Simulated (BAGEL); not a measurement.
# CH6FNSi (SMILES NC(F)[SiH3]) at HF/3-21G (density fitting with qzvpp-jkfit)

What is the energy change on altering one bond length of CH6FNSi at HF/3-21G (density fitting with qzvpp-jkfit)? 

The results are computed with BAGEL 1.2.2.

6 further runs of the same task are left out: 5 that didn't finish, 1 set aside as unsound or not needed.

## 1. The molecule

CH6FNSi has 10 atoms, charge 0, and is taken as a singlet. SMILES: `NC(F)[SiH3]`. The coordinates come from a PBE0-D4/def2-TZVP relaxation. This is one conformer, not always the lowest.

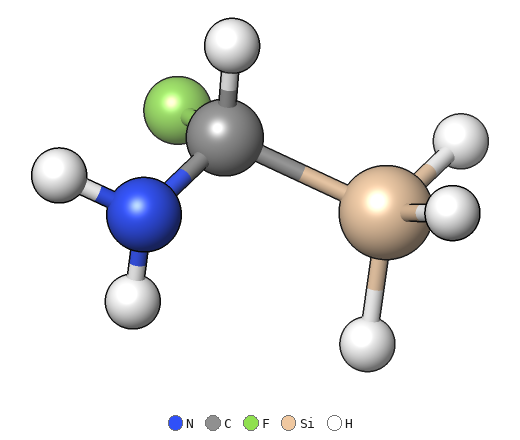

The structure, seen from a chosen angle (nitrogen blue, carbon grey, fluorine green, silicon light orange, hydrogen white).

## 2. A single-point energy at HF/3-21G (density fitting with qzvpp-jkfit)

job.json

```json
{ "bagel": [

{
  "title": "molecule",
  "basis": "3-21g",
  "df_basis": "qzvpp-jkfit",
  "angstrom": true,
  "geometry": [
    { "atom": "N", "xyz": [   -0.709300,    1.106200,   -0.683700 ] },
    { "atom": "C", "xyz": [    0.455500,    0.478500,   -0.215300 ] },
    { "atom": "F", "xyz": [    1.309800,    0.039200,   -1.266300 ] },
    { "atom": "Si", "xyz": [    0.043500,   -1.040200,    0.858700 ] },
    { "atom": "H", "xyz": [   -1.314600,    0.492200,   -1.210300 ] },
    { "atom": "H", "xyz": [   -0.533600,    1.953500,   -1.206700 ] },
    { "atom": "H", "xyz": [    1.050900,    1.206200,    0.345400 ] },
    { "atom": "H", "xyz": [   -0.942300,   -1.872100,    0.117600 ] },
    { "atom": "H", "xyz": [   -0.551100,   -0.588800,    2.142400 ] },
    { "atom": "H", "xyz": [    1.274200,   -1.825900,    1.121100 ] }
  ]
},
{
  "title": "hf",
  "charge": 0
},
{
  "title": "print",
  "file": "orbitals.molden",
  "orbitals": true
}

]}
```

Launch:

```
BAGEL_NUM_THREADS=1 BAGEL job.json > job.out
```

The program printed:

```text
* using 1 threads per process

  ===============================================================
  ===============================================================

  *** Geometry ***

  { "atom" : "N", "xyz" : [     -1.340383,      2.090415,     -1.292006 ] },
  { "atom" : "C", "xyz" : [      0.860770,      0.904234,     -0.406858 ] },
  { "atom" : "F", "xyz" : [      2.475163,      0.074077,     -2.392960 ] },
  { "atom" : "Si", "xyz" : [      0.082203,     -1.965693,      1.622708 ] },
  { "atom" : "H", "xyz" : [     -2.484234,      0.930123,     -2.287136 ] },
  { "atom" : "H", "xyz" : [     -1.008358,      3.691580,     -2.280333 ] },
  { "atom" : "H", "xyz" : [      1.985913,      2.279388,      0.652711 ] },
  { "atom" : "H", "xyz" : [     -1.780689,     -3.537756,      0.222232 ] },
  { "atom" : "H", "xyz" : [     -1.041428,     -1.112671,      4.048549 ] },
  { "atom" : "H", "xyz" : [      2.407889,     -3.450451,      2.118572 ] },

  Number of auxiliary basis functions:      465

  Since a DF basis is specified, we compute 2- and 3-index integrals:
    o Being stored without compression. Storage requirement is 0.010 GB

  Number of basis functions:       52
  Number of electrons      :       42

    * METHOD: MOLECULE                             0.12

  *** RHF ***

  === Nuclear Repulsion ===
   174.1751272621

      * DIIS with orbital gradients will be used.

  === RHF iteration (3-21g) ===
      0       -481.43489452          0.02305353           0.03
      1       -481.53151674          0.01144515           0.02
      2       -481.55536162          0.00154990           0.02
      3       -481.55633524          0.00047089           0.02
      4       -481.55640301          0.00013445           0.02
      5       -481.55641480          0.00003264           0.02
      6       -481.55641525          0.00001143           0.02
      7       -481.55641531          0.00000253           0.02
      8       -481.55641531          0.00000077           0.02
      9       -481.55641531          0.00000031           0.02
     10       -481.55641531          0.00000010           0.02
     11       -481.55641531          0.00000004           0.02
     12       -481.55641531          0.00000001           0.02
     13       -481.55641531          0.00000000           0.02
    * SCF iteration converged.

    * Permanent dipole moment:
           (    0.343996,    -0.302795,    -0.079181) a.u.

    * METHOD: HF                                   0.40

    * METHOD: PRINT                                0.00

  ===============================================================
```

Run time: 0.7 s. Hardware: 1 thread of Intel Xeon 6975P-C (Granite Rapids), shared host; peak memory 0.082 GiB.

## 3. The distorted shape

input.json

```json
{ "bagel" : [

{
  "title" : "molecule",
  "basis" : "3-21g",
  "df_basis" : "qzvpp-jkfit",
  "angstrom" : true,
  "geometry" : [
    { "atom" : "N", "xyz" : [      -1.641118,       1.608348,      -1.058411 ] },
    { "atom" : "C", "xyz" : [       0.455500,       0.478500,      -0.215300 ] },
    { "atom" : "F", "xyz" : [       1.309800,       0.039200,      -1.266300 ] },
    { "atom" : "Si", "xyz" : [       0.043500,      -1.040200,       0.858700 ] },
    { "atom" : "H", "xyz" : [      -2.246418,       0.994348,      -1.585011 ] },
    { "atom" : "H", "xyz" : [      -1.465418,       2.455648,      -1.581411 ] },
    { "atom" : "H", "xyz" : [       1.050900,       1.206200,       0.345400 ] },
    { "atom" : "H", "xyz" : [      -0.942300,      -1.872100,       0.117600 ] },
    { "atom" : "H", "xyz" : [      -0.551100,      -0.588800,       2.142400 ] },
    { "atom" : "H", "xyz" : [       1.274200,      -1.825900,       1.121100 ] }
  ]
},

{ "title" : "hf", "charge" : 0 },

{ "title" : "print", "file" : "orbitals.molden", "orbitals" : true }

]}
```

Launch:

```
BAGEL_NUM_THREADS=1 BAGEL input.json > input.out
```

The program printed:

```text
* using 1 threads per process

  ===============================================================
  ===============================================================

  *** Geometry ***

  { "atom" : "N", "xyz" : [     -3.101264,      3.039337,     -2.000107 ] },
  { "atom" : "C", "xyz" : [      0.860770,      0.904234,     -0.406858 ] },
  { "atom" : "F", "xyz" : [      2.475163,      0.074077,     -2.392960 ] },
  { "atom" : "Si", "xyz" : [      0.082203,     -1.965693,      1.622708 ] },
  { "atom" : "H", "xyz" : [     -4.245115,      1.879045,     -2.995237 ] },
  { "atom" : "H", "xyz" : [     -2.769239,      4.640502,     -2.988434 ] },
  { "atom" : "H", "xyz" : [      1.985913,      2.279388,      0.652711 ] },
  { "atom" : "H", "xyz" : [     -1.780689,     -3.537756,      0.222232 ] },
  { "atom" : "H", "xyz" : [     -1.041428,     -1.112671,      4.048549 ] },
  { "atom" : "H", "xyz" : [      2.407889,     -3.450451,      2.118572 ] },

  Number of auxiliary basis functions:      465

  Since a DF basis is specified, we compute 2- and 3-index integrals:
    o Being stored without compression. Storage requirement is 0.010 GB

  Number of basis functions:       52
  Number of electrons      :       42

    * METHOD: MOLECULE                             0.11

  *** RHF ***

  === Nuclear Repulsion ===
   153.6160295556

      * DIIS with orbital gradients will be used.

  === RHF iteration (3-21g) ===
      0       -481.05241653          0.03374575           0.02
      1       -481.07245460          0.03565299           0.02
      2       -481.34582413          0.00355837           0.02
      3       -481.35107073          0.00190409           0.02
      4       -481.35239787          0.00059184           0.02
      5       -481.35264075          0.00027150           0.02
      6       -481.35269123          0.00011520           0.02
      7       -481.35270831          0.00005718           0.02
      8       -481.35271263          0.00004296           0.02
      9       -481.35271390          0.00002118           0.02
     10       -481.35271482          0.00001241           0.02
     11       -481.35271503          0.00000414           0.02
     12       -481.35271505          0.00000159           0.02
     13       -481.35271505          0.00000062           0.02
     14       -481.35271505          0.00000029           0.02
     15       -481.35271505          0.00000015           0.02
     16       -481.35271505          0.00000004           0.02
     17       -481.35271505          0.00000003           0.02
     18       -481.35271505          0.00000001           0.02
     19       -481.35271505          0.00000000           0.02
    * SCF iteration converged.

    * Permanent dipole moment:
           (    0.001295,     0.011284,    -0.190698) a.u.

    * METHOD: HF                                   0.50

    * METHOD: PRINT                                0.00

  ===============================================================
```

Wall time 0.78 s (1 thread of Intel Xeon 6975P-C (Granite Rapids), shared host); peak memory 0.082 GiB.

## 4. What came out

Level: HF/3-21G (density fitting with qzvpp-jkfit).

| quantity | value |
| --- | --- |
| first shape: total energy | -481.55642 Eh |
| first shape: dipole moment | 1.18 D |
| first shape: HOMO energy | -11.30 eV |
| first shape: LUMO energy | 4.53 eV |
| first shape: HOMO–LUMO gap | 15.83 eV |
| distorted shape: total energy | -481.35272 Eh |
| distorted shape: dipole moment | 0.49 D |
| distorted shape: HOMO energy | -8.74 eV |
| distorted shape: LUMO energy | 1.05 eV |
| distorted shape: HOMO–LUMO gap | 9.79 eV |
| energy change with the N1–C2 bond stretched from 1.404 to 2.526 Å | 5.543 eV |

**Reading.** One bond (distorted shape) is far stretched, which a spin-restricted single reference describes badly; a broken-symmetry solution may lie lower. With the N1–C2 bond stretched from 1.404 to 2.526 Å the energy rises by 5.54 eV (128 kcal/mol). The first shape isn't relaxed at this level, so the change isn't measured from a minimum. A restricted reference can't describe the breaking bond well at this length.
